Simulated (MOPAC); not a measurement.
# PM6-DH+ run of AlSiH3OF2 (SMILES [F][Al]([F])[O][SiH3]), part 2 of 2

MOPAC 23.2.5.

### Step 3. The doublet cation: a geometry optimisation at PM6-DH+

run.mop

```
PM6-DH+ DISP DOUBLET CHARGE=1 UHF CYCLES=300 GNORM=0.05 THREADS=1 AUX(PRECISION=6)
PM6-DH+ optimise

F 0.926160 1 -1.753412 1 1.825309 1
Al 0.599877 1 -1.267607 1 0.296164 1
F 0.625108 1 -2.428726 1 -0.857935 1
O 1.127855 1 0.391424 1 -0.180615 1
Si -0.469612 1 0.706031 1 -0.080880 1
H -0.774342 1 1.640439 1 0.989646 1
H -1.225198 1 -0.596635 1 0.332035 1
H -1.039243 1 1.044854 1 -1.374233 1
```

Command:

```sh
$ mopac run.mop
```

run.out:

```text
MOPAC v23.2.5
PM6-DH+ CALCULATION RESULTS

 *  PM6-DH+    - CORRECT DISPERSION AND HYDROGEN BOND TERMS USING PM6-DH+
 *  DOUBLET    - SPIN STATE DEFINED AS A DOUBLET
 *  UHF        - UNRESTRICTED HARTREE-FOCK CALCULATION
 *
 *
 *
 *                 CHARGE ON SYSTEM = +1
 *
 *
 *
 *  THREADS=1  - MULTI-THREADING NOT USED
 *  CYCLES=    - DO A MAXIMUM OF 300 STEPS
 *  GNORM      - EXIT WHEN GRADIENT NORM DROPS BELOW 0.050
 *  AUX        - OUTPUT AUXILIARY INFORMATION
 *  DISP       - PRINT DISPERSION AND HYDROGEN BOND ENERGIES
PM6-DH+ DISP DOUBLET CHARGE=1 UHF CYCLES=300 GNORM=0.05 THREADS=1 AUX(PRECISION=6)
 PM6-DH+ optimise

   ATOM   CHEMICAL          X               Y               Z
  NUMBER   SYMBOL      (ANGSTROMS)     (ANGSTROMS)     (ANGSTROMS)

     1       F          0.92616000  *  -1.75341200  *   1.82530900  *
     2      Al          0.59987700  *  -1.26760700  *   0.29616400  *
     3       F          0.62510800  *  -2.42872600  *  -0.85793500  *
     4       O          1.12785500  *   0.39142400  *  -0.18061500  *
     5      Si         -0.46961200  *   0.70603100  *  -0.08088000  *
     6       H         -0.77434200  *   1.64043900  *   0.98964600  *
     7       H         -1.22519800  *  -0.59663500  *   0.33203500  *
     8       H         -1.03924300  *   1.04485400  *  -1.37423300  *

          CARTESIAN COORDINATES

    NO.       ATOM           X           Y           Z

     1         F          0.9262     -1.7534      1.8253
     2        Al          0.5999     -1.2676      0.2962
     3         F          0.6251     -2.4287     -0.8579
     4         O          1.1279      0.3914     -0.1806
     5        Si         -0.4696      0.7060     -0.0809
     6         H         -0.7743      1.6404      0.9896
     7         H         -1.2252     -0.5966      0.3320
     8         H         -1.0392      1.0449     -1.3742

 "Third-Generation Hydrogen-Bonding Corrections for Semiempirical QM Methods and Force Fields"

           Empirical Formula: H3 O F2 Al Si  =     8 atoms

      MOLECULAR POINT GROUP   :   Cs

 DOUBLET STATE CALCULATION

          UHF CALCULATION, NO. OF ALPHA ELECTRONS =   15
                           NO. OF BETA  ELECTRONS =   14

          Geometry optimization using EF

          *********************************************
          *                                           *
          *                 WARNING                   *
          *                                           *
          *********************************************

          Dispersion parameters missing for Aluminum
          Dispersion parameters missing for Silicon

          *********************************************
          *                                           *
          *              END OF WARNING               *
          *                                           *
          *********************************************

          DIAGONAL MATRIX USED AS START HESSIAN

 CYCLE:     1 TIME:   0.012 TIME LEFT:  2.00D  GRAD.:   100.246 HEAT: -58.95650
 CYCLE:     2 TIME:   0.008 TIME LEFT:  2.00D  GRAD.:   144.517 HEAT: -60.22518
 CYCLE:     3 TIME:   0.012 TIME LEFT:  2.00D  GRAD.:    97.945 HEAT: -65.20533
 CYCLE:     4 TIME:   0.004 TIME LEFT:  2.00D  GRAD.:   124.259 HEAT: -66.09531
 CYCLE:     5 TIME:   0.008 TIME LEFT:  2.00D  GRAD.:    57.109 HEAT: -72.37795
 CYCLE:     6 TIME:   0.004 TIME LEFT:  2.00D  GRAD.:    55.348 HEAT: -74.02745
 CYCLE:     7 TIME:   0.008 TIME LEFT:  2.00D  GRAD.:    19.872 HEAT: -75.66165
 CYCLE:     8 TIME:   0.004 TIME LEFT:  2.00D  GRAD.:    19.295 HEAT: -76.63453
 CYCLE:     9 TIME:   0.004 TIME LEFT:  2.00D  GRAD.:    24.466 HEAT: -77.52204
 CYCLE:    10 TIME:   0.008 TIME LEFT:  2.00D  GRAD.:    25.485 HEAT: -78.06331
[... 102 lines of further cycles ...]
 CYCLE:   113 TIME:   0.004 TIME LEFT:  2.00D  GRAD.:     4.849 HEAT: -172.9092
 CYCLE:   114 TIME:   0.008 TIME LEFT:  2.00D  GRAD.:     0.097 HEAT: -172.9135
 CYCLE:   115 TIME:   0.004 TIME LEFT:  2.00D  GRAD.:     0.211 HEAT: -172.9141
 CYCLE:   116 TIME:   0.004 TIME LEFT:  2.00D  GRAD.:     1.466 HEAT: -172.9147
 CYCLE:   117 TIME:   0.004 TIME LEFT:  2.00D  GRAD.:     0.128 HEAT: -172.9147
 CYCLE:   118 TIME:   0.004 TIME LEFT:  2.00D  GRAD.:     0.203 HEAT: -172.9150
 CYCLE:   119 TIME:   0.004 TIME LEFT:  2.00D  GRAD.:     0.413 HEAT: -172.9152
 CYCLE:   120 TIME:   0.004 TIME LEFT:  2.00D  GRAD.:     0.127 HEAT: -172.9153
 CYCLE:   121 TIME:   0.004 TIME LEFT:  2.00D  GRAD.:     0.127 HEAT: -172.9153
 CYCLE:   122 TIME:   0.004 TIME LEFT:  2.00D  GRAD.:     0.018 HEAT: -172.9153

     GRADIENT =  0.01803 IS LESS THAN CUTOFF =  0.05000

 -------------------------------------------------------------------------------
 PM6-DH+ DISP DOUBLET CHARGE=1 UHF CYCLES=300 GNORM=0.05 THREADS=1 AUX(PRECISION=6)
 PM6-DH+ optimise

     GEOMETRY OPTIMISED USING EIGENVECTOR FOLLOWING (EF).
     SCF FIELD WAS ACHIEVED

                              PM6-DH+ CALCULATION

          FINAL HEAT OF FORMATION =       -172.91530 KCAL/MOL =    -723.47760 KJ/MOL

          TOTAL ENERGY            =     -32291.85294 KCAL/MOL = ELECTRONIC ENERGY + CORE-CORE REPULSION
          ENERGY OF ATOMS         =      32119.18966 KCAL/MOL
                              SUM =       -172.66328 KCAL/MOL
          DISPERSION ENERGY       =         -0.25202 KCAL/MOL
                              SUM =       -172.91530 KCAL/MOL = FINAL HEAT OF FORMATION

          TOTAL ENERGY            =      -1400.30728 EV
          ELECTRONIC ENERGY       =      -3200.65229 EV
          CORE-CORE REPULSION     =       1800.34501 EV
          COSMO AREA              =        122.01 SQUARE ANGSTROMS
          COSMO VOLUME            =        114.63 CUBIC ANGSTROMS

          GRADIENT NORM           =          0.01803          =       0.00637 PER ATOM
          IONIZATION POTENTIAL    =         14.139437 EV
          ALPHA SOMO LUMO (EV)    =        -14.139 -5.026
          BETA  SOMO LUMO (EV)    =        -16.656 -7.652
          NO. OF ALPHA ELECTRONS  =         15
          NO. OF BETA  ELECTRONS  =         14
          MOLECULAR WEIGHT        =        112.0869         POINT GROUP:  C1

          MOLECULAR DIMENSIONS (Angstroms)

            Atom       Atom       Distance
            H     8    F     3     5.34718
            O     4    F     1     2.67570
            H     6    H     7     2.58034

          SCF CALCULATIONS        =        133

          WALL-CLOCK TIME         =      0.641 SECONDS
          COMPUTATION TIME        =      0.527 SECONDS

   ATOM   CHEMICAL          X               Y               Z
  NUMBER   SYMBOL      (ANGSTROMS)     (ANGSTROMS)     (ANGSTROMS)

     1       F          0.03236587  *  -0.80240180  *   1.54615379  *
     2      Al          0.63345281  *  -1.47478120  *  -0.22397956  *
     3       F          1.37129562  *  -2.87500161  *  -0.42465049  *
     4       O          0.88995817  *   0.32940632  *  -0.72243647  *
     5      Si         -0.36797036  *   0.19629070  *   0.27571089  *
     6       H          0.17492526  *   1.86427449  *   1.13954964  *
     7       H         -1.72595026  *   0.25739048  *  -0.18647885  *
     8       H         -0.60933960  *   1.78544376  *   1.29279658  *

                             CARTESIAN COORDINATES

   1    F        0.032365873    -0.802401796     1.546153793
   2   Al        0.633452807    -1.474781202    -0.223979557
   3    F        1.371295625    -2.875001614    -0.424650490
   4    O        0.889958166     0.329406319    -0.722436469
   5   Si       -0.367970362     0.196290699     0.275710887
   6    H        0.174925264     1.864274493     1.139549637
   7    H       -1.725950257     0.257390478    -0.186478850
   8    H       -0.609339596     1.785443764     1.292796581

           Empirical Formula: H3 O F2 Al Si  =     8 atoms

      MOLECULAR POINT GROUP   :   C1

          ALPHA EIGENVALUES
 -46.50648 -44.45923 -35.47820 -25.24075 -23.79641 -21.58430 -21.14257 -20.69214
 -19.88726 -19.64147 -19.54377 -19.32372 -18.46943 -17.20946 -14.13944  -5.02584
  -4.90959  -4.60685  -4.02892  -3.77453  -2.69731  -2.26595  -1.89697  -0.99713
  -0.54163  -0.24010   0.42711   0.98625  78.55522  78.60034  79.64353  80.23205
  80.62567

           BETA EIGENVALUES
 -46.25811 -44.32388 -34.04584 -24.95816 -23.45189 -21.69043 -21.22194 -20.19559
 -19.68414 -19.65434 -19.37134 -18.88970 -17.84173 -16.65626  -7.65195  -4.80568
  -4.76284  -4.48409  -3.85341  -3.52862  -2.61658  -1.98033  -1.71492  -0.73646
  -0.50485  -0.08533   0.61351   1.11230  79.42383  79.46998  80.41559  80.96142
  81.20852

              NET ATOMIC CHARGES AND DIPOLE CONTRIBUTIONS

  ATOM NO.   TYPE          CHARGE      No. of ELECS.   s-Pop       p-Pop       d-Pop
    1          F          -0.325193        7.3252     1.93767     5.38752
    2         Al           1.179656        1.8203     0.85241     0.89005     0.07789
    3          F          -0.319048        7.3190     1.96055     5.35850
    4          O          -0.440347        6.4403     1.79923     4.64111
    5         Si           0.662718        3.3373     0.99546     1.22670     1.11512
    6          H           0.140483        0.8595     0.85952
    7          H          -0.010935        1.0109     1.01094
    8          H           0.112667        0.8873     0.88733
 DIPOLE           X         Y         Z       TOTAL
 POINT-CHG.    -3.687     3.510     0.263     5.097
 HYBRID         0.523     1.233     1.442     1.968
 SUM           -3.164     4.743     1.705     5.950

          ATOMIC ORBITAL ELECTRON POPULATIONS

     Atom    s        px        py        pz      x^2-y^2     xz        z^2       yz        xy
    1  F   1.93767   1.89093   1.81056   1.68604
    2 Al   0.85241   0.26577   0.44276   0.18152   0.02018   0.00602   0.01284   0.01848   0.02035
    3  F   1.96055   1.83827   1.58330   1.93693
    4  O   1.79923   1.62538   1.41091   1.60482
    5 Si   0.99546   0.53466   0.39503   0.29701   0.31957   0.23606   0.21608   0.23203   0.11137
    6  H   0.85952
    7  H   1.01094
    8  H   0.88733

                    (SZ)    =    0.500000
                    (S**2)  =    0.759680

          ATOMIC ORBITAL SPIN POPULATIONS

    Atom   Total    s     px     py     pz   x^2-y^2  xz     z^2    yz     xy
         Atomic
    1  F  0.0951  0.003 -0.003 -0.001  0.096
    2 Al  0.2159  0.143  0.104 -0.027 -0.005  0.001 -0.000  0.000 -0.000  0.000
    3  F  0.0602  0.000  0.028  0.031  0.002
    4  O  0.3784  0.009  0.065  0.265  0.040
    5 Si  0.2235  0.029  0.017  0.070 -0.004  0.102 -0.009  0.005  0.018 -0.004
    6  H -0.0002 -0.000
    7  H  0.0251  0.025
    8  H  0.0021  0.002

 *                    *
 * JOB ENDED NORMALLY *
 *                    *

 TOTAL JOB TIME:             0.64 SECONDS

 == MOPAC DONE ==
```

Run time: 0.66 s. Hardware: 1 thread of Intel Xeon Platinum 8375C at 2.90GHz (Ice Lake), shared host.

Step by step:

```csv
step,energy from the first frame kept (eV),largest force (eV/Å)
0,0.0000,2.5496
5,-0.6535,1.2991
10,-0.8484,0.2154
15,-1.0169,3.3609
20,-2.5206,2.5290
25,-3.3335,0.9707
30,-3.5257,0.5227
35,-3.7558,0.7907
40,-4.4070,1.0753
45,-4.7857,0.5987
50,-4.8638,0.2069
55,-4.8874,0.1215
60,-4.9033,0.1389
65,-4.9229,0.0991
70,-4.9250,0.0409
75,-4.9261,0.0142
80,-4.9263,0.0210
85,-4.9271,0.2549
90,-4.9295,0.1887
95,-4.9347,0.0795
100,-4.9388,0.1028
105,-4.9409,0.0261
110,-4.9415,0.0117
115,-4.9417,0.0449
120,-4.9417,0.0038
121,-4.9417,0.0004
```

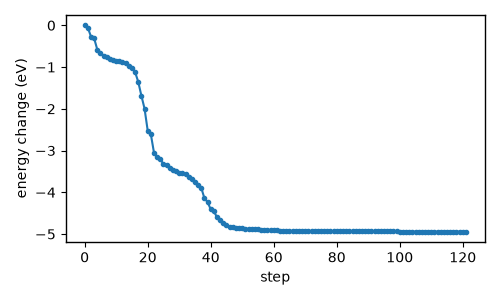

Energy along the run.

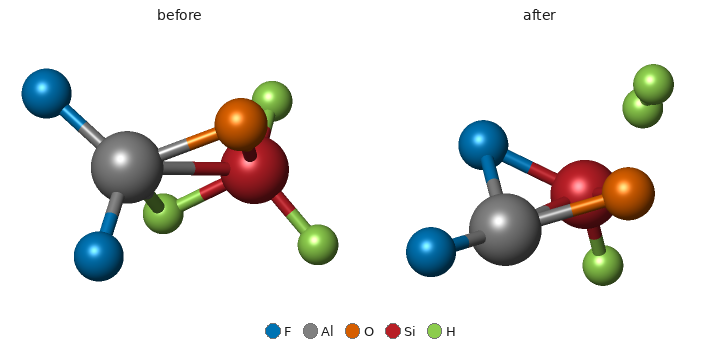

Before and after, at one scale.

After the run. Bond lengths: Al2–F3 1.595 Å, Al2–O4 1.889 Å, F1–Si5 1.665 Å, Al2–Si5 2.011 Å, O4–Si5 1.611 Å, Si5–H7 1.436 Å, H6–H8 0.803 Å. Angles: F3–Al2–O4 137.9°, F3–Al2–Si5 172.2°, O4–Al2–Si5 48.7°, Al2–O4–Si5 69.6°, F1–Si5–Al2 64.6°, F1–Si5–O4 109.5°, Al2–Si5–O4 61.7°, F1–Si5–H7 119.9°, Al2–Si5–H7 115.2°, O4–Si5–H7 122.4°.

### Step 4. Results

The summary covers parts 1 to 2.

At PM6-DH+:

| quantity | value |
| --- | --- |
| run 1, PM6-DH+: total energy at the end | -51.69336 Eh |
| run 1, PM6-DH+: dipole moment | 3.52 D |
| run 1, PM6-DH+: HOMO energy | -11.60 eV |
| run 1, PM6-DH+: LUMO energy | -1.09 eV |
| run 1, PM6-DH+: HOMO–LUMO gap | 10.50 eV |
| run 1, PM6-DH+: dispersion energy | -0.99 kJ/mol |
| run 1, PM6-DH+: heat of formation | -319.1 kcal/mol |
| doublet cation: total energy at the end | -51.46034 Eh |
| doublet cation: HOMO energy (over α and β) | -14.14 eV |
| doublet cation: LUMO energy (over α and β) | -7.65 eV |
| doublet cation: dispersion energy | -1.05 kJ/mol |
| doublet cation: heat of formation | -172.9 kcal/mol |
| doublet cation: ⟨S²⟩ | 0.760 |
| adiabatic ionisation energy (to the doublet cation, no zero-point term) | 6.340 eV |

The adiabatic ionisation energy (to the doublet cation, no zero-point term) is 6.34 eV (612 kJ/mol). The second species lost a bond as it relaxed, so this leads to another structure. The optimisation (run 1, PM6-DH+) took 87 steps and changed the energy by -0.901 eV. Bonds broke or formed on the way. The optimisation (doublet cation) took 121 steps and changed the energy by -4.942 eV.
